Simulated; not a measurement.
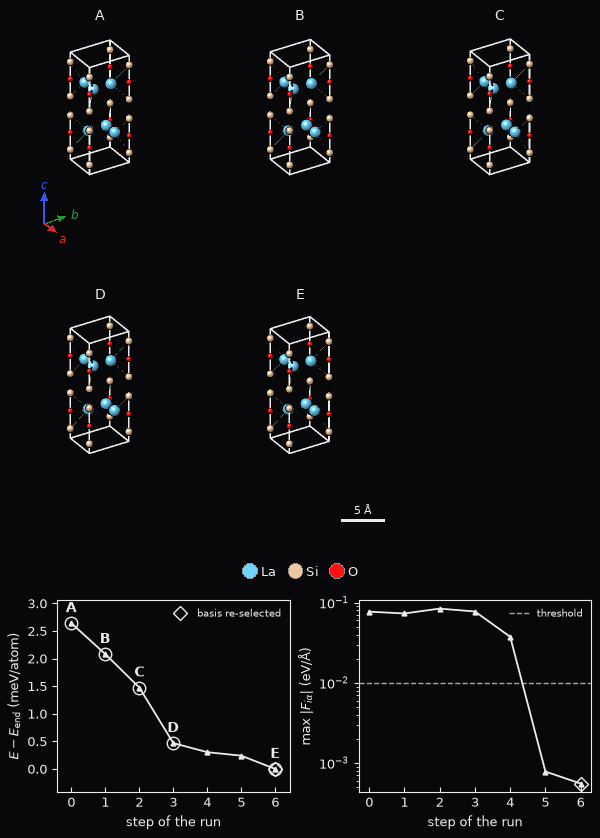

Frames of a relaxation of solid La₃Si₂O (a generated structure, set up in P6_3/mmc), marked on the history of the run. Style: ball-and-stick. Shown: the cell of the calculation, slightly off an axis.

Theory: DFT PBE, scalar-relativistic, plane waves, PAW. Settings: plane-wave cutoff 420 eV; k-point mesh 6 × 6 × 4; occupations gaussian; smearing width 0.1 eV; no spin polarisation; cell and atoms relaxed; force threshold 0.01 eV/Å; at most 80 steps.

Describe the path.

The largest moves relative to the cell, 0.035 Å, are those of Si atoms. By element the largest moves are Si 0.035 Å, La 0.016 Å. O stays in place. The drawn cell changes as follows: a = b 7.078 → 7.055 Å (−0.3 %), c 13.100 → 13.400 Å (+2.3 %); the volume changes by +1.6 %. Among the contacts that change: La–Si 3.089 → 3.129 Å, La–O 2.272 → 2.249 Å, La–La 3.144 → 3.160 Å, Si–Si 2.363 → 2.347 Å. Among the angles between lasting bonds that change: Si–La–Si 85.3° → 88.1°, La–Si–La 79.1° → 77.0°. The space group stays P6_3/mmc (No. 194). Over 5 accepted moves (6 points after the start) the energy falls by 2.6 meV per atom. The largest force component goes from 0.077 to 0.00055 eV/Å. Pressure: 0.22 GPa at the start and 0.01 GPa at the end. At 1 point the geometry stayed and the basis and grid were re-selected for the new cell (energy shift of 0.2 meV per atom at most each time). The run took 7.6 min on 1 thread of Arm Neoverse V1, with other jobs on the host, peak memory 1 GiB. Energy changes below include the shifts from bases selected anew. From step 0 to 1: La atoms move most (0.03 Å), volume +2.1 %, energy −0.6 meV per atom. From step 1 to 2: volume +0.2 %, energy −0.6 meV per atom. From step 2 to 3: Si atoms move most (0.03 Å), volume −0.5 %, energy −1.0 meV per atom. From step 3 to 6: energy −0.5 meV per atom.
